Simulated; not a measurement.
Single-point calculation, with input and output: Al46Ga2O72 (part 1 of 2)

Al46Ga2O72 (defect cell, 120 atoms in the cell), computed with DFT, r2SCAN, PAW, plane waves.

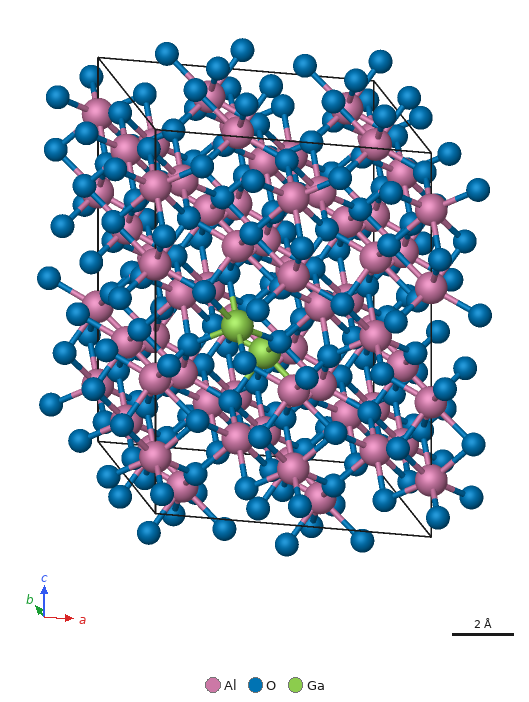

Fig. 1: The structure as given in the input (ball-and-stick view of the cell of the calculation, seen slightly off an axis; bonded neighbours outside the cell are drawn too). An atom can appear more than once, as a periodic image.

Input file:
```yaml
crystal:
  lattice:
    - [9.547862, 0.000000, 0.000000]
    - [-4.773931, 8.268691, 0.000000]
    - [0.000000, 0.000000, 13.013576]
  atoms:
    - { symbol: Al, position: [0.332857, 0.165742, 0.184917] }
    - { symbol: Al, position: [0.332844, 0.666575, 0.184455] }
    - { symbol: Al, position: [0.833043, 0.166456, 0.184615] }
    - { symbol: Al, position: [0.834070, 0.666824, 0.184497] }
    - { symbol: Al, position: [0.166706, 0.333156, 0.018765] }
    - { symbol: Al, position: [0.166544, 0.833035, 0.018674] }
    - { symbol: Al, position: [0.666568, 0.333289, 0.018752] }
    - { symbol: Al, position: [0.666395, 0.832870, 0.018681] }
    - { symbol: Al, position: [0.163926, 0.332573, 0.313706] }
    - { symbol: Al, position: [0.166465, 0.832062, 0.314211] }
    - { symbol: Al, position: [0.668161, 0.333075, 0.313709] }
    - { symbol: Al, position: [0.667563, 0.834689, 0.314123] }
    - { symbol: Al, position: [0.164506, 0.333673, 0.519857] }
    - { symbol: Al, position: [0.166005, 0.831565, 0.519432] }
    - { symbol: Al, position: [0.668251, 0.333174, 0.519850] }
    - { symbol: Al, position: [0.667558, 0.834185, 0.519346] }
    - { symbol: Al, position: [0.997970, 0.998221, 0.351246] }
    - { symbol: Al, position: [0.999752, 0.499866, 0.352132] }
    - { symbol: Al, position: [0.501472, 0.999048, 0.351243] }
    - { symbol: Al, position: [0.999770, 0.000039, 0.147454] }
    - { symbol: Al, position: [0.999922, 0.499705, 0.147598] }
    - { symbol: Al, position: [0.499548, 0.999560, 0.147468] }
    - { symbol: Al, position: [0.500189, 0.499688, 0.148250] }
    - { symbol: Al, position: [0.999373, 0.999685, 0.649113] }
    - { symbol: Al, position: [0.999703, 0.499797, 0.648942] }
    - { symbol: Al, position: [0.500333, 0.999420, 0.649049] }
    - { symbol: Al, position: [0.500235, 0.500525, 0.648635] }
    - { symbol: Al, position: [0.000092, 0.999839, 0.852579] }
    - { symbol: Al, position: [0.999903, 0.499842, 0.852583] }
    - { symbol: Al, position: [0.499853, 0.999830, 0.852545] }
    - { symbol: Al, position: [0.499827, 0.499680, 0.852406] }
    - { symbol: Al, position: [0.333637, 0.166546, 0.685323] }
    - { symbol: Al, position: [0.332901, 0.666197, 0.686103] }
    - { symbol: Al, position: [0.833353, 0.166514, 0.685948] }
    - { symbol: Al, position: [0.833138, 0.666670, 0.686103] }
    - { symbol: Al, position: [0.332805, 0.667997, 0.482307] }
    - { symbol: Al, position: [0.832970, 0.166343, 0.481420] }
    - { symbol: Al, position: [0.835504, 0.667168, 0.482331] }
    - { symbol: Al, position: [0.333274, 0.166589, 0.981145] }
    - { symbol: Al, position: [0.333330, 0.666418, 0.980991] }
    - { symbol: Al, position: [0.833170, 0.166424, 0.980968] }
    - { symbol: Al, position: [0.833114, 0.666422, 0.980999] }
    - { symbol: Al, position: [0.166627, 0.333084, 0.814796] }
    - { symbol: Al, position: [0.166631, 0.833349, 0.814888] }
    - { symbol: Al, position: [0.666362, 0.332941, 0.814786] }
    - { symbol: Al, position: [0.666620, 0.833210, 0.814900] }
    - { symbol: O, position: [0.152866, 0.999688, 0.250435] }
    - { symbol: O, position: [0.152621, 0.500098, 0.249636] }
    - { symbol: O, position: [0.652996, 0.000265, 0.249621] }
    - { symbol: O, position: [0.655114, 0.498409, 0.246952] }
    - { symbol: O, position: [0.332991, 0.013369, 0.083341] }
    - { symbol: O, position: [0.333380, 0.513746, 0.083028] }
    - { symbol: O, position: [0.832865, 0.013366, 0.083057] }
    - { symbol: O, position: [0.834096, 0.513799, 0.082617] }
    - { symbol: O, position: [0.998579, 0.151997, 0.249078] }
    - { symbol: O, position: [0.000033, 0.652699, 0.249756] }
    - { symbol: O, position: [0.499549, 0.152296, 0.250190] }
    - { symbol: O, position: [0.501986, 0.656675, 0.247336] }
    - { symbol: O, position: [0.343041, 0.344766, 0.248031] }
    - { symbol: O, position: [0.346980, 0.846396, 0.249274] }
    - { symbol: O, position: [0.847560, 0.346727, 0.249595] }
    - { symbol: O, position: [0.847171, 0.846855, 0.249655] }
    - { symbol: O, position: [0.179866, 0.165818, 0.082826] }
    - { symbol: O, position: [0.180191, 0.666346, 0.083072] }
    - { symbol: O, position: [0.680200, 0.166524, 0.083271] }
    - { symbol: O, position: [0.680658, 0.666448, 0.082738] }
    - { symbol: O, position: [0.178395, 0.009553, 0.586211] }
    - { symbol: O, position: [0.179688, 0.514245, 0.584459] }
    - { symbol: O, position: [0.680424, 0.013500, 0.583789] }
    - { symbol: O, position: [0.680358, 0.513927, 0.583376] }
    - { symbol: O, position: [0.160201, 0.180721, 0.415513] }
    - { symbol: O, position: [0.165397, 0.679045, 0.417142] }
    - { symbol: O, position: [0.666713, 0.179401, 0.416832] }
    - { symbol: O, position: [0.673826, 0.687540, 0.417746] }
    - { symbol: O, position: [0.011569, 0.333099, 0.416757] }
    - { symbol: O, position: [0.014865, 0.834147, 0.417169] }
    - { symbol: O, position: [0.520471, 0.333131, 0.416784] }
    - { symbol: O, position: [0.513823, 0.832034, 0.416351] }
    - { symbol: O, position: [0.013612, 0.180222, 0.916777] }
    - { symbol: O, position: [0.013684, 0.680308, 0.916812] }
    - { symbol: O, position: [0.513683, 0.180214, 0.916890] }
    - { symbol: O, position: [0.513775, 0.680247, 0.916652] }
    - { symbol: O, position: [0.999922, 0.346955, 0.750497] }
    - { symbol: O, position: [0.999339, 0.846454, 0.751004] }
    - { symbol: O, position: [0.499906, 0.347280, 0.750559] }
    - { symbol: O, position: [0.499918, 0.846646, 0.750255] }
    - { symbol: O, position: [0.485789, 0.318996, 0.083013] }
    - { symbol: O, position: [0.486023, 0.819819, 0.082573] }
    - { symbol: O, position: [0.986129, 0.319308, 0.083083] }
    - { symbol: O, position: [0.986429, 0.819635, 0.083311] }
    - { symbol: O, position: [0.489853, 0.167862, 0.586656] }
    - { symbol: O, position: [0.486318, 0.666584, 0.583163] }
    - { symbol: O, position: [0.985666, 0.166165, 0.583961] }
    - { symbol: O, position: [0.985857, 0.665980, 0.583978] }
    - { symbol: O, position: [0.331416, 0.321477, 0.585521] }
    - { symbol: O, position: [0.333438, 0.819358, 0.583879] }
    - { symbol: O, position: [0.833966, 0.319488, 0.583967] }
    - { symbol: O, position: [0.833727, 0.819816, 0.584281] }
    - { symbol: O, position: [0.312636, 0.485555, 0.418050] }
    - { symbol: O, position: [0.319450, 0.978748, 0.415827] }
    - { symbol: O, position: [0.820440, 0.486833, 0.416772] }
    - { symbol: O, position: [0.819601, 0.987251, 0.416440] }
    - { symbol: O, position: [0.319348, 0.333136, 0.916800] }
    - { symbol: O, position: [0.319391, 0.833031, 0.916814] }
    - { symbol: O, position: [0.819418, 0.333139, 0.916799] }
    - { symbol: O, position: [0.819506, 0.833239, 0.916775] }
    - { symbol: O, position: [0.347314, 0.999765, 0.750780] }
    - { symbol: O, position: [0.347156, 0.500409, 0.750703] }
    - { symbol: O, position: [0.846971, 0.999876, 0.750453] }
    - { symbol: O, position: [0.846795, 0.499704, 0.750260] }
    - { symbol: O, position: [0.152806, 0.152533, 0.750557] }
    - { symbol: O, position: [0.152659, 0.652889, 0.750513] }
    - { symbol: O, position: [0.653467, 0.152473, 0.750963] }
    - { symbol: O, position: [0.652779, 0.652894, 0.750241] }
    - { symbol: O, position: [0.166512, 0.485993, 0.916775] }
    - { symbol: O, position: [0.166669, 0.985978, 0.916903] }
    - { symbol: O, position: [0.666595, 0.485996, 0.916645] }
    - { symbol: O, position: [0.666510, 0.985917, 0.916733] }
    - { symbol: Ga, position: [0.500181, 0.502079, 0.355724] }
    - { symbol: Ga, position: [0.331208, 0.164166, 0.477837] }
  symmetry: { detect: false }
kpoints:
  mp_grid: { grid: [1, 1, 1], shift: [0.25, 0.25, 0.25] }
hamiltonian:
  xc: r2scan
scf:
  occupations: { method: fermi_dirac, width: 0.01 }
output:
  forces: true
  eigenvalues: true
  populations: true
  eigenstates: { kpoints: [[0.25, 0.25, 0.25]], e_range: [-6.0, 6.0], localisation: true }
  write_density: true
  write_potential: true
  elf: true
  volumetric_format: npy
```

Run on 1 × NVIDIA H100 80GB HBM3, 4 threads of AMD EPYC, 65 GiB of memory available, shared host.

Command:
```bash
dft run in.yaml --threads 4 --pin off --max-ram 61750MiB --runs-dir r --events-out ev --progress --plain --backend cuda --devices 0, --max-vram 37GiB
```

The program's output:
```
Pseudopotentials: kind: paw
Functional definition: r2SCAN
  parameter k0 = 0.174
  parameter k1 = 0.065
  parameter a1 = 4.9479
  exchange = r2scan_x(k0 = k0, k1 = k1, a1 = a1)
  correlation = r2scan_c
Crystal: 120 atoms, lattice volume = 1027.400 Å³
Basis set: ecut = 500 eV, 26177 PW (Γ), exchange–correlation on 288×288×384 points (64 copies of the dense FFT grid, shifted against one another)
Bands: 418, of which v1, the nominal top of the filled ones, is band 298 counted from 1 (297 counted from 0)
Symmetry: 1 space group operations
k-points: 1
Non-local potential: Al, projectors of the file, l = 0: 2, l = 1: 2, l = 2: 1
Non-local potential: O, projectors of the file, l = 0: 2, l = 1: 2, l = 2: 1
Non-local potential: Ga, projectors of the file, l = 0: 2, l = 1: 2, l = 2: 3, l = 3: 1
PAW form: soft (Blöchl's): semilocal exchange-correlation on the pseudo side does not see the compensation charge
PAW frozen core: Al, regenerated for the run's functional (the file was generated under x = pbe(κ = 0.804, μ = 0.2195149727645171), c = pbe(β = 0.06672455060314922))
PAW frozen core: O, regenerated for the run's functional (the file was generated under x = pbe(κ = 0.804, μ = 0.2195149727645171), c = pbe(β = 0.06672455060314922))
PAW frozen core: Ga, regenerated for the run's functional (the file was generated under x = pbe(κ = 0.804, μ = 0.2195149727645171), c = pbe(β = 0.06672455060314922))
PAW one-centre angular grid: Al, 302 points (default); XC on 160 Gauss nodes
PAW one-centre angular grid: O, 302 points (default); XC on 160 Gauss nodes
PAW one-centre angular grid: Ga, 590 points (default); XC on 160 Gauss nodes
Initial density: superposition of atomic densities (neutral atoms: chi_scale 0, normalization atom), corrected by the library's trained network
Initial wavefunctions: pseudopotential atomic-orbital guess
Functional: x = r2scan, c = r2scan; τ floored in thin density (d = 2e-4 eV/Å³)
SCF iter   1: F=—  HF=-73574.846200 eV  |F-HF|=—  |Δ(HF+E_count)|=         —  Δρ=8.38e-3  dr2=6.30e-1  dr2_τ=7.35e0  ethr=1.77e-3  ⟨swp⟩=8.0  Hψ=2289  notcnv=0  defer=41
preconditioner: auto → Resta (q_TF=auto, 2.492 Å⁻¹)  ε∞=3.2  [insulator: Δε(μ)=7.443 eV  Ē_g=19.067 eV  σ=0.010 eV  W_gap=1.00  n_scr=286 (ndim 8)  ℏωp=28.3 eV  f_vac=0.000  D(μ)=0.00/eV (n_scr^D=0)  ε∞_Penn≈3.2]
SCF iter   2: F=—  HF=-73580.926439 eV  |F-HF|=—  |Δ(HF+E_count)|=    6.08e0  Δρ=5.90e-3  dr2=2.73e-1  dr2_τ=1.14e-2  ethr=1.06e-4  ⟨swp⟩=3.0  Hψ=795  notcnv=0  defer=112
SCF iter   3: F=—  HF=-73580.909094 eV  |F-HF|=—  |Δ(HF+E_count)|=   1.73e-2  Δρ=2.73e-3  dr2=5.41e-2  dr2_τ=4.77e-3  ethr=4.58e-5  ⟨swp⟩=3.0  Hψ=611  notcnv=0  defer=112
SCF iter   4: F=—  HF=-73580.885011 eV  |F-HF|=—  |Δ(HF+E_count)|=   2.41e-2  Δρ=3.86e-4  dr2=9.32e-4  dr2_τ=3.83e-4  ethr=9.07e-6  ⟨swp⟩=3.0  Hψ=610  notcnv=0  defer=112
SCF iter   5: F=—  HF=-73580.883104 eV  |F-HF|=—  |Δ(HF+E_count)|=   1.91e-3  Δρ=2.40e-4  dr2=6.39e-4  dr2_τ=3.03e-5  ethr=1.56e-7  ⟨swp⟩=2.0  Hψ=606  notcnv=0  defer=112
SCF iter   6: F=—  HF=-73580.883627 eV  |F-HF|=—  |Δ(HF+E_count)|=   5.24e-4  Δρ=8.53e-5  dr2=5.41e-5  dr2_τ=7.62e-6  ethr=1.07e-7  ⟨swp⟩=2.0  Hψ=598  notcnv=0  defer=112
SCF iter   7: F=—  HF=-73580.885505 eV  |F-HF|=—  |Δ(HF+E_count)|=   1.88e-3  Δρ=3.11e-5  dr2=8.13e-6  dr2_τ=4.68e-7  ethr=9.08e-9  ⟨swp⟩=2.0  Hψ=472  notcnv=0  defer=112
SCF iter   8: F=—  HF=-73580.885504 eV  |F-HF|=—  |Δ(HF+E_count)|=   1.38e-6  Δρ=4.39e-6  dr2=1.90e-7  dr2_τ=1.62e-8  ethr=1.36e-9  ⟨swp⟩=2.0  Hψ=522  notcnv=0  defer=112
SCF iter   9: F=-73580.885504 eV  HF=-73580.885504 eV  |F-HF|=1.57e-8  |Δ(HF+E_count)|=   4.62e-8  Δρ=1.73e-6  dr2=2.75e-8  dr2_τ=2.27e-9  ethr=1.68e-11  ⟨swp⟩=21.0  Hψ=4154  notcnv=0
SCF 1 converged in 9 iterations: F = -73580.885504 eV  dr2 = 2.75e-8
  greatest PAW one-centre occupation: 0.997 electrons in one spin orbital (limit 2), on the Ga atom at site 118 (counted from 0), in its partial waves of l = 2
NSCF: frozen V_eff on 1 k-points
SCF converged after 9 iterations
Free energy (F): -73580.885504 eV
Harris-Foulkes:  -73580.885504 eV  (|F-HF|=1.57e-8)
Internal energy: -73580.885504 eV  (E = F + TS)
E sigma→0 (E₀):  -73580.885504 eV
Fermi energy:    11.098169 eV
--- Per-component energies (eV) ---
  E_band       = 341.055398
  E_kinetic    = 14478.013873
  E_local      = -28955.847637  (includes V_loc(G=0)·N_el)
  E_nonlocal   = 4676.737881
  E_hartree    = 11365.720152
  E_xc         = -7257.773917
  E_vxc        = -9389.092514  (∫ρ·V_xc dr)
  E_paw        = -37361.486105  (= ΣΔE_a)
  E_vpaw       = -3768.947400  (= ΣTr[D̂ρ^β])
  E_aug_tail   = 0.074300  (compensation charges beyond the density's cutoff)
  E_vtau       = 568.651936  (kinetic-family band-sum trace: ∫τ·v_τ [+ j·A + Jᵃ·Aᵃ] dr)
  E_ewald      = -30519.953194
  E_core_change = -6.370856  (= ΣΔE_core)
  E_smearing   = -0.000000  (= −TS)
  E_closure    = 0.000000  (closes the sum)
  Σ components = -73580.885504   (vs F -73580.885504, Δ=0.00e0)
```

The r2SCAN single point behind this (120 atoms in its input) took 11 s on one NVIDIA H100 GPU, with 4 threads of AMD EPYC 7R13. The machine was shared, and the program was a development build.
